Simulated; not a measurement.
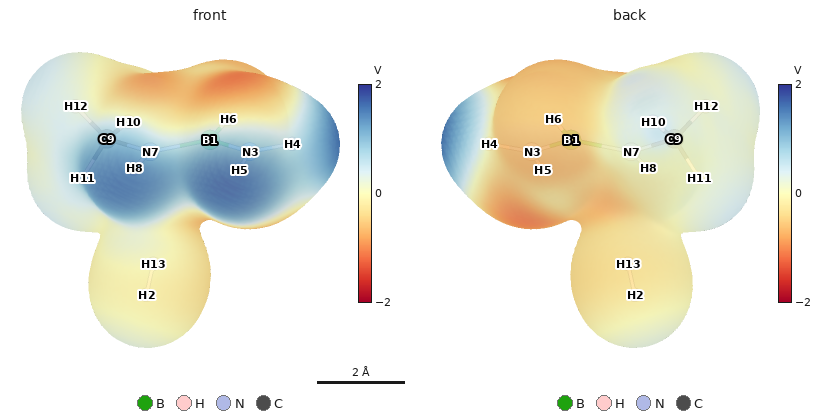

Figure. CH₇BN₂···H₂. The electrostatic potential painted on the density surface at 0.002 e/bohr³, seen from the front and from behind; the colour scale runs from red (negative) to blue (positive).

Method: RKS B3LYP-D4/6-31G* in the program.

The calculation's input:

```
crystal:
  periodic: [false, false, false]
  atoms:
    - { symbol: B, position_ang: [0.407882, 0.600241, -0.525888] }
    - { symbol: H, position_ang: [-0.449949, -0.108123, 1.606088] }
    - { symbol: "N", position_ang: [1.54492, -0.230266, -0.480558] }
    - { symbol: H, position_ang: [1.536052, -1.159265, -0.869643] }
    - { symbol: H, position_ang: [2.431239, 0.030409, -0.072578] }
    - { symbol: H, position_ang: [-0.600735, 0.189306, -1.025192] }
    - { symbol: "N", position_ang: [0.418935, 1.990409, -0.009632] }
    - { symbol: H, position_ang: [1.261097, 2.362172, 0.411791] }
    - { symbol: C, position_ang: [-0.664279, 2.943313, -0.129352] }
    - { symbol: H, position_ang: [-1.516251, 2.455677, -0.608175] }
    - { symbol: H, position_ang: [-1.006389, 3.317018, 0.849597] }
    - { symbol: H, position_ang: [-0.393194, 3.817909, -0.740135] }
    - { symbol: H, position_ang: [-0.403927, 0.597999, 1.585079] }
basis:
  gaussian: { orbitals: "6-31G*" }
hamiltonian:
  xc: b3lyp
  dispersion: d4
relax:
  f_tol: 0.03
  max_steps: 50
output:
  orbitals: {}
```

Launched as:

```sh
dft run input.yaml --threads 1 --pin off --max-ram 2048MiB --backend cpu --events-out ev --progress --plain --runs-dir out
```

The fields are those of the run's last geometry, not of the input's.

**Which sites attract a positive test charge, and which a negative one?**

A positive charge is drawn to the negative regions and a negative charge to the positive ones. The most negative region (about −1.1 V) lies over N3, the most positive (about +1.6 V) over H5 and H8. N3 is a likely acceptor of a hydrogen bond.

Time and hardware: the B3LYP-D4/6-31G* relaxation behind this (13 atoms in its input) took 63 s (wall time) on one thread of Arm Neoverse V1, with a peak memory of 0.15 GiB. The host was shared, and the program was a development build.
